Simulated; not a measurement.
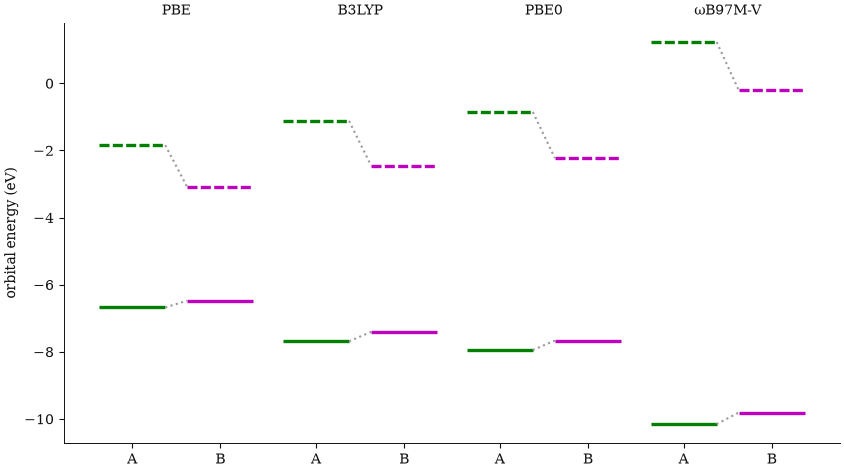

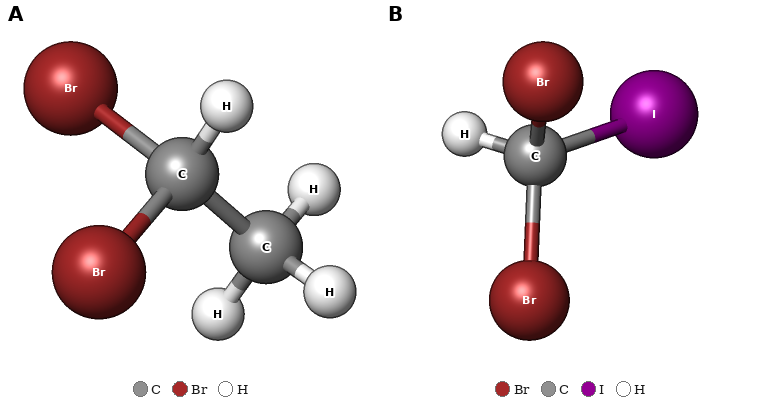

One change: A, C₂H₄Br₂ (SMILES CC(Br)Br), becomes B, CHBr₂I (SMILES BrC(Br)I). CH₃ on C is replaced by I. HOMO (solid) and LUMO (dashed) computed in def2-TZVPP at PBE0-D4/def2-TZVP geometries, both minima by their frequencies, gas phase. Empty levels above zero depend strongly on the basis.

What does the change do to HOMO and LUMO?

Answer. PBE: the HOMO rises by 0.20 eV, the LUMO falls by 1.25 eV, and the separation goes from 4.84 to 3.38 eV. B3LYP: the HOMO rises by 0.28 eV, the LUMO falls by 1.33 eV, and the separation goes from 6.57 to 4.95 eV. PBE0: the HOMO rises by 0.28 eV, the LUMO falls by 1.38 eV, and the separation goes from 7.09 to 5.43 eV. ωB97M-V: the HOMO rises by 0.35 eV, the LUMO falls by 1.43 eV, and the separation goes from 11.39 to 9.61 eV.

Do the functionals agree on the effect?

Answer. They agree on the direction for both levels; the HOMO shift lies between 0.20 and 0.35 eV and the LUMO shift between −1.43 and −1.25 eV, while the separations themselves differ by up to 6.6 eV between functionals.

Note: core potentials past krypton; spin-orbit coupling is left out, and with I it can shift these values.
